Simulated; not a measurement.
The Np¹⁴⁺ ion; electrons: [Xe] 4f14 5d10 6s1 (high spin). Level of theory: scalar-relativistic Kohn-Sham, BLYP, spin-polarised, spherical densities, point nucleus. Computed with the in-house radial solver.

```
Z 93
configuration [Xe] 4f14 5d10 6s1 6p0 7s0
relativity scalar-relativistic
functional b88,lyp
spin polarised
nucleus point
c 137.035999084
```

Wanted: the radial spin density.

The curve integrates to 1 unpaired electron, held by 6s (+1). Its largest value, 1.31 electrons/bohr, lies near r = 1.2 bohr. Regions of the opposite sign hold 0.0035 electrons in all, from the polarisation of filled shells.

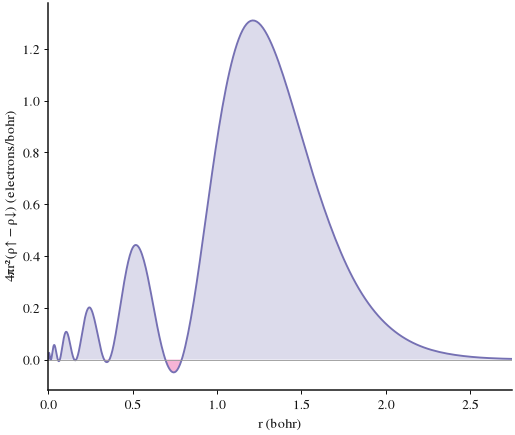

Cost: the run behind this took 0.44 s of wall time on one thread (processor not recorded).
